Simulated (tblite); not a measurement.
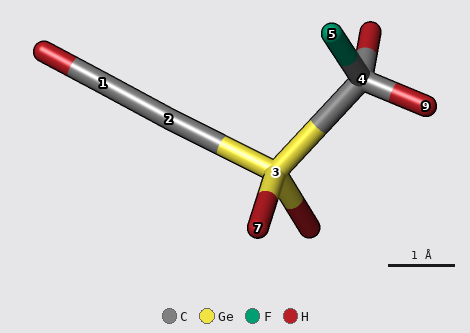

Figure 1. The starting structure (stick view, seen at a tilt; atoms are numbered from 1 in the order of the input). Sticks mark near contacts.

Geometry relaxation, with input and output: C3H5FGe (part 1 of 3)

- system: C3H5FGe, SMILES C#[C][GeH2][CH2]F
- method: GFN2-xTB, R-SCC (tblite 0.8.0)

The geometry comes from this level: GFN2-xTB.

## The input (job.py)
```python
import json
import numpy as np
from tblite.interface import Calculator
from tblite.interface import symbols_to_numbers
from scipy.optimize import minimize

symbols = list(map(str, np.loadtxt("molecule.xyz", skiprows=2, usecols=0, dtype=str, ndmin=1)))
numbers = np.array(symbols_to_numbers(symbols))
positions = np.loadtxt("molecule.xyz", skiprows=2, usecols=(1, 2, 3), ndmin=2) / 0.5291772

tb = Calculator("GFN2-xTB", numbers, positions, charge=0, uhf=0)
tb.set("verbosity", 0)
tb.set("accuracy", 0.01)
last, frames, energies, grads = [None], [], [], []

def fun(x):
    tb.update(x.reshape(-1, 3))
    last[0] = tb.singlepoint(last[0])
    return float(last[0].get('energy')), last[0].get('gradient').ravel()

def show(x):
    e, g = fun(x)
    frames.append(x.reshape(-1, 3).tolist())
    energies.append(e)
    grads.append(g.reshape(-1, 3).tolist())
    print(f"{len(energies) - 1:4d} {e:16.9f} {np.abs(g).max():12.3e} {np.linalg.norm(g):12.3e}")

print("step      energy/Eh       max grad     grad norm")
show(positions.ravel())
opt = minimize(fun, positions.ravel(), jac=True, method="BFGS", callback=show, options={"gtol": 3e-05, "maxiter": 500})
print("converged:", opt.success, "-", opt.message)
fun(opt.x)
result = last[0]
final = opt.x.reshape(-1, 3)
print("final geometry (angstrom)")
for s, p in zip(symbols, final * 0.529177210903):
    print(f"{s:<2} {p[0]:12.6f} {p[1]:12.6f} {p[2]:12.6f}")
print(f"Energy: {result.get('energy') * 2625.4996:.8f} kJ/mol")
eps = np.atleast_2d(result.get("orbital-energies")) * 27.211386
occ = np.atleast_2d(result.get("orbital-occupations"))
filled = occ.sum(axis=0) if eps.shape[0] == 1 else occ[0]
homo = np.nonzero(filled > 0.5)[0].max()
print(f"HOMO {eps[0, homo]:.4f} eV")
if homo + 1 < eps.shape[1]:
    print(f"LUMO {eps[0, homo + 1]:.4f} eV, gap {eps[0, homo + 1] - eps[0, homo]:.4f} eV")
mu = result.get("dipole") * 2.541746
print(f"dipole: {np.linalg.norm(mu):.4f} D, components " + " ".join(f"{c:.4f}" for c in mu))
q = result.get("charges")
print("Charges:", " ".join(f"{s}{i + 1}={c:+.4f}" for i, (s, c) in enumerate(zip(symbols, q))))
out = {k: np.asarray(result.get(k)).tolist() for k in ("energy", "gradient", "charges", "dipole", "orbital-energies", "orbital-occupations")}
out.update(symbols=symbols, positions=(positions * 0.529177210903).tolist(), final=final.tolist(), frames=frames, step_energies=energies, grads=grads, success=bool(opt.success))
json.dump(out, open("results.json", "w"))
```

## File molecule.xyz
```
10
start geometry
C     -2.415110    -0.706550     0.865660
C     -1.225200    -0.655250     0.695660
Ge     0.641220    -0.512070     0.407670
C      0.978170     0.862780    -0.986590
F      0.568040     2.086560    -0.503530
H     -3.455990    -0.757340     1.017360
H      1.292770    -0.113350     1.694850
H      1.164070    -1.842260    -0.051330
H      2.038120     0.959760    -1.235270
H      0.413900     0.677710    -1.904480
```

Command:
```bash
python job.py
```

## What the program printed
```
step      energy/Eh       max grad     grad norm
   0    -15.530341875    3.417e-04    5.093e-04
   1    -15.530342061    1.910e-04    3.838e-04
   2    -15.530342204    2.292e-04    4.194e-04
   3    -15.530342292    1.690e-04    2.529e-04
   4    -15.530342427    2.333e-04    3.388e-04
   5    -15.530342591    2.696e-04    4.228e-04
   6    -15.530342725    1.605e-04    3.463e-04
   7    -15.530342850    1.164e-04    2.486e-04
   8    -15.530342955    1.419e-04    2.681e-04
   9    -15.530343056    1.746e-04    3.037e-04
  10    -15.530343169    1.326e-04    3.025e-04
  11    -15.530343316    1.462e-04    3.029e-04
  12    -15.530343487    1.381e-04    3.266e-04
  13    -15.530343635    1.391e-04    3.076e-04
  14    -15.530343738    8.562e-05    2.440e-04
  15    -15.530343823    8.511e-05    2.250e-04
  16    -15.530343928    1.004e-04    2.853e-04
  17    -15.530344065    1.621e-04    3.513e-04
  18    -15.530344210    1.423e-04    3.289e-04
  19    -15.530344327    1.244e-04    2.436e-04
  20    -15.530344416    1.141e-04    2.178e-04
  21    -15.530344497    1.058e-04    2.474e-04
  22    -15.530344579    1.072e-04    2.469e-04
  23    -15.530344650    7.114e-05    1.982e-04
  24    -15.530344706    7.602e-05    1.673e-04
  25    -15.530344754    6.907e-05    1.815e-04
  26    -15.530344804    1.002e-04    1.973e-04
  27    -15.530344861    1.071e-04    1.922e-04
  28    -15.530344920    7.692e-05    1.783e-04
  29    -15.530344973    6.224e-05    1.735e-04
  30    -15.530345017    6.528e-05    1.719e-04
  31    -15.530345064    8.242e-05    1.797e-04
  32    -15.530345132    1.134e-04    2.238e-04
  33    -15.530345240    1.221e-04    3.033e-04
  34    -15.530345407    1.726e-04    3.787e-04
  35    -15.530345608    1.855e-04    3.783e-04
  36    -15.530345768    1.192e-04    2.978e-04
  37    -15.530345904    1.281e-04    2.607e-04
  38    -15.530346031    1.248e-04    3.045e-04
  39    -15.530346176    1.575e-04    3.284e-04
  40    -15.530346289    1.230e-04    2.434e-04
  41    -15.530346343    6.488e-05    1.315e-04
  42    -15.530346366    5.804e-05    1.104e-04
  43    -15.530346387    6.706e-05    1.370e-04
  44    -15.530346422    8.424e-05    1.771e-04
  45    -15.530346478    8.927e-05    2.121e-04
  46    -15.530346560    1.137e-04    2.279e-04
  47    -15.530346640    1.001e-04    1.993e-04
  48    -15.530346694    5.988e-05    1.410e-04
  49    -15.530346718    4.591e-05    1.010e-04
  50    -15.530346732    4.205e-05    9.332e-05
  51    -15.530346751    5.594e-05    1.167e-04
  52    -15.530346782    7.163e-05    1.604e-04
  53    -15.530346827    8.615e-05    1.904e-04
  54    -15.530346867    7.467e-05    1.515e-04
  55    -15.530346886    3.204e-05    7.853e-05
  56    -15.530346893    2.517e-05    5.543e-05
converged: True - Optimization terminated successfully.
final geometry (angstrom)
C     -2.418583    -0.715123     0.864833
C     -1.229003    -0.651874     0.696750
Ge     0.637680    -0.505643     0.410200
C      0.980310     0.865372    -0.988049
F      0.600175     2.097061    -0.502034
H     -3.459069    -0.776762     1.015770
H      1.288773    -0.106736     1.697658
H      1.159826    -1.837102    -0.046169
H      2.038762     0.941393    -1.250479
H      0.401119     0.689403    -1.898480
Energy: -40774.91955501 kJ/mol
HOMO -11.3838 eV
LUMO -5.5141 eV, gap 5.8697 eV
dipole: 1.8670 D, components 0.3447 -1.6497 -0.8034
Charges: C1=-0.0712 C2=-0.0521 Ge3=+0.1279 C4=+0.0592 F5=-0.2450 H6=+0.0885 H7=+0.0063 H8=-0.0094 H9=+0.0470 H10=+0.0488
```

## Trajectory as extended XYZ (Å, eV, eV/Å), 46 of the 57 frames kept, from step=0 to step=56
```
10
Properties=species:S:1:pos:R:3:forces:R:3 step=0 energy=-422.60213
C    -2.4151   -0.7066    0.8657    0.0044   0.0012  -0.0029
C    -1.2252   -0.6552    0.6957   -0.0056   0.0039   0.0025
Ge    0.6412   -0.5121    0.4077   -0.0025  -0.0107   0.0054
C     0.9782    0.8628   -0.9866   -0.0041   0.0176  -0.0014
F     0.5680    2.0866   -0.5035    0.0058  -0.0032  -0.0054
H    -3.4560   -0.7573    1.0174   -0.0024  -0.0044   0.0006
H     1.2928   -0.1134    1.6948    0.0025  -0.0018   0.0024
H     1.1641   -1.8423   -0.0513    0.0013   0.0004   0.0010
H     2.0381    0.9598   -1.2353    0.0009  -0.0017  -0.0018
H     0.4139    0.6777   -1.9045   -0.0003  -0.0011  -0.0005
10
Properties=species:S:1:pos:R:3:forces:R:3 step=1 energy=-422.60214
C    -2.4151   -0.7065    0.8656   -0.0098   0.0005  -0.0007
C    -1.2253   -0.6552    0.6957    0.0061   0.0040   0.0010
Ge    0.6412   -0.5122    0.4077   -0.0022  -0.0070   0.0037
C     0.9781    0.8630   -0.9866   -0.0018   0.0095  -0.0014
F     0.5681    2.0865   -0.5036    0.0040   0.0020  -0.0037
H    -3.4560   -0.7574    1.0174    0.0003  -0.0041   0.0001
H     1.2928   -0.1134    1.6949    0.0023  -0.0021   0.0024
H     1.1641   -1.8423   -0.0513    0.0015  -0.0006   0.0008
H     2.0381    0.9597   -1.2353    0.0002  -0.0015  -0.0017
H     0.4139    0.6777   -1.9045   -0.0005  -0.0007  -0.0006
10
Properties=species:S:1:pos:R:3:forces:R:3 step=2 energy=-422.60214
C    -2.4152   -0.7065    0.8656    0.0086   0.0010  -0.0030
C    -1.2252   -0.6551    0.6957   -0.0118   0.0022   0.0037
Ge    0.6411   -0.5124    0.4078    0.0012   0.0013  -0.0002
C     0.9780    0.8633   -0.9867    0.0021  -0.0061  -0.0006
F     0.5682    2.0865   -0.5037    0.0008   0.0112  -0.0007
H    -3.4560   -0.7575    1.0174   -0.0025  -0.0039   0.0003
H     1.2929   -0.1134    1.6949    0.0018  -0.0028   0.0020
H     1.1641   -1.8423   -0.0513    0.0018  -0.0025   0.0003
H     2.0381    0.9597   -1.2353   -0.0009  -0.0009  -0.0014
H     0.4139    0.6777   -1.9045   -0.0009   0.0004  -0.0006
10
Properties=species:S:1:pos:R:3:forces:R:3 step=4 energy=-422.60215
C    -2.4152   -0.7065    0.8655   -0.0120  -0.0003   0.0005
C    -1.2254   -0.6549    0.6959    0.0087   0.0026   0.0005
Ge    0.6411   -0.5125    0.4079   -0.0002   0.0035  -0.0003
C     0.9781    0.8633   -0.9867   -0.0006  -0.0012   0.0017
F     0.5684    2.0869   -0.5038    0.0029   0.0033  -0.0030
H    -3.4561   -0.7577    1.0174    0.0001  -0.0034  -0.0004
H     1.2930   -0.1136    1.6951    0.0013  -0.0029   0.0011
H     1.1642   -1.8424   -0.0513    0.0011  -0.0017   0.0004
H     2.0381    0.9596   -1.2354   -0.0005  -0.0008  -0.0012
H     0.4138    0.6777   -1.9045   -0.0007   0.0009   0.0007
10
Properties=species:S:1:pos:R:3:forces:R:3 step=5 energy=-422.60215
C    -2.4153   -0.7064    0.8654   -0.0139  -0.0009   0.0015
C    -1.2255   -0.6547    0.6960    0.0123   0.0019  -0.0004
Ge    0.6411   -0.5126    0.4080   -0.0002   0.0058  -0.0008
C     0.9780    0.8634   -0.9867   -0.0019   0.0017   0.0028
F     0.5686    2.0873   -0.5040    0.0042  -0.0031  -0.0045
H    -3.4562   -0.7580    1.0174    0.0001  -0.0028  -0.0007
H     1.2931   -0.1138    1.6952    0.0007  -0.0031   0.0002
H     1.1643   -1.8425   -0.0512   -0.0001  -0.0001   0.0006
H     2.0381    0.9596   -1.2355   -0.0006  -0.0008  -0.0007
H     0.4138    0.6777   -1.9045   -0.0006   0.0014   0.0022
10
Properties=species:S:1:pos:R:3:forces:R:3 step=6 energy=-422.60215
C    -2.4155   -0.7064    0.8652   -0.0080  -0.0012   0.0014
C    -1.2256   -0.6544    0.6962    0.0083   0.0010  -0.0002
Ge    0.6411   -0.5126    0.4081    0.0000   0.0066  -0.0012
C     0.9780    0.8636   -0.9867   -0.0016   0.0026   0.0024
F     0.5688    2.0877   -0.5043    0.0044  -0.0063  -0.0047
H    -3.4563   -0.7584    1.0174   -0.0004  -0.0022  -0.0010
H     1.2933   -0.1140    1.6954    0.0002  -0.0031  -0.0006
H     1.1644   -1.8426   -0.0512   -0.0014   0.0020   0.0008
H     2.0381    0.9595   -1.2357   -0.0009  -0.0010  -0.0003
H     0.4137    0.6777   -1.9045   -0.0006   0.0017   0.0034
10
Properties=species:S:1:pos:R:3:forces:R:3 step=7 energy=-422.60216
C    -2.4157   -0.7064    0.8651    0.0010  -0.0014   0.0008
C    -1.2256   -0.6542    0.6964    0.0008   0.0001   0.0004
Ge    0.6411   -0.5125    0.4082    0.0001   0.0056  -0.0011
C     0.9779    0.8637   -0.9866   -0.0001   0.0017   0.0007
F     0.5692    2.0881   -0.5046    0.0036  -0.0060  -0.0035
H    -3.4565   -0.7588    1.0174   -0.0007  -0.0018  -0.0013
H     1.2934   -0.1143    1.6955   -0.0001  -0.0028  -0.0010
H     1.1645   -1.8427   -0.0511   -0.0028   0.0045   0.0011
H     2.0380    0.9593   -1.2358   -0.0008  -0.0014   0.0001
H     0.4136    0.6778   -1.9045   -0.0010   0.0015   0.0037
10
Properties=species:S:1:pos:R:3:forces:R:3 step=9 energy=-422.60216
C    -2.4159   -0.7064    0.8650    0.0090  -0.0015   0.0003
C    -1.2257   -0.6538    0.6967   -0.0067  -0.0005   0.0008
Ge    0.6410   -0.5121    0.4082   -0.0012   0.0001   0.0006
C     0.9779    0.8638   -0.9865    0.0027  -0.0015  -0.0026
F     0.5697    2.0884   -0.5052    0.0006   0.0013   0.0011
H    -3.4567   -0.7594    1.0173    0.0007  -0.0011  -0.0017
H     1.2936   -0.1148    1.6957    0.0000  -0.0014  -0.0005
H     1.1645   -1.8426   -0.0510   -0.0043   0.0072   0.0011
H     2.0379    0.9591   -1.2360    0.0015  -0.0022  -0.0005
H     0.4135    0.6779   -1.9042   -0.0022  -0.0003   0.0013
10
Properties=species:S:1:pos:R:3:forces:R:3 step=10 energy=-422.60217
C    -2.4159   -0.7065    0.8650    0.0063  -0.0018   0.0008
C    -1.2258   -0.6537    0.6968   -0.0048  -0.0003   0.0002
Ge    0.6410   -0.5119    0.4082   -0.0022  -0.0022   0.0020
C     0.9779    0.8639   -0.9865    0.0029  -0.0022  -0.0030
F     0.5701    2.0884   -0.5054   -0.0006   0.0051   0.0032
H    -3.4567   -0.7597    1.0172    0.0019  -0.0009  -0.0018
H     1.2937   -0.1152    1.6957    0.0002  -0.0004   0.0001
H     1.1644   -1.8424   -0.0509   -0.0043   0.0068   0.0005
H     2.0379    0.9590   -1.2361    0.0032  -0.0025  -0.0012
H     0.4133    0.6780   -1.9041   -0.0027  -0.0015  -0.0009
10
Properties=species:S:1:pos:R:3:forces:R:3 step=11 energy=-422.60217
C    -2.4159   -0.7066    0.8650    0.0006  -0.0021   0.0015
C    -1.2258   -0.6535    0.6970    0.0000   0.0000  -0.0007
Ge    0.6409   -0.5116    0.4083   -0.0029  -0.0031   0.0034
C     0.9780    0.8639   -0.9866    0.0020  -0.0019  -0.0023
F     0.5705    2.0886   -0.5058   -0.0010   0.0075   0.0048
H    -3.4568   -0.7601    1.0171    0.0029  -0.0008  -0.0018
H     1.2939   -0.1156    1.6958    0.0004   0.0010   0.0010
H     1.1642   -1.8420   -0.0508   -0.0039   0.0048  -0.0007
H     2.0379    0.9587   -1.2362    0.0047  -0.0027  -0.0021
H     0.4131    0.6781   -1.9038   -0.0028  -0.0027  -0.0032
10
Properties=species:S:1:pos:R:3:forces:R:3 step=12 energy=-422.60217
C    -2.4160   -0.7068    0.8650   -0.0053  -0.0024   0.0022
C    -1.2259   -0.6532    0.6972    0.0050   0.0003  -0.0017
Ge    0.6408   -0.5112    0.4084   -0.0028  -0.0018   0.0042
C     0.9781    0.8640   -0.9866    0.0003  -0.0004  -0.0006
F     0.5710    2.0890   -0.5061   -0.0004   0.0071   0.0051
H    -3.4568   -0.7607    1.0169    0.0028  -0.0006  -0.0016
H     1.2940   -0.1161    1.6959    0.0005   0.0025   0.0019
H     1.1639   -1.8415   -0.0506   -0.0029   0.0013  -0.0024
H     2.0380    0.9584   -1.2364    0.0048  -0.0027  -0.0027
H     0.4128    0.6781   -1.9036   -0.0021  -0.0033  -0.0044
10
Properties=species:S:1:pos:R:3:forces:R:3 step=14 energy=-422.60218
C    -2.4160   -0.7071    0.8650   -0.0043  -0.0022   0.0017
C    -1.2260   -0.6527    0.6975    0.0038  -0.0001  -0.0014
Ge    0.6405   -0.5108    0.4087    0.0006   0.0034   0.0021
C     0.9783    0.8641   -0.9867   -0.0017   0.0024   0.0014
F     0.5718    2.0897   -0.5065    0.0027   0.0001   0.0021
H    -3.4568   -0.7616    1.0165   -0.0004  -0.0005  -0.0008
H     1.2943   -0.1168    1.6962    0.0003   0.0042   0.0028
H     1.1633   -1.8407   -0.0505   -0.0017  -0.0036  -0.0044
H     2.0383    0.9577   -1.2368   -0.0001  -0.0020  -0.0021
H     0.4123    0.6781   -1.9034    0.0010  -0.0017  -0.0014
```

The tblite run behind this (10 atoms in its input) took 1.4 s on one thread of Intel Xeon at 2.5 GHz (Skylake/Cascade Lake). The host was shared, so the time is rough.
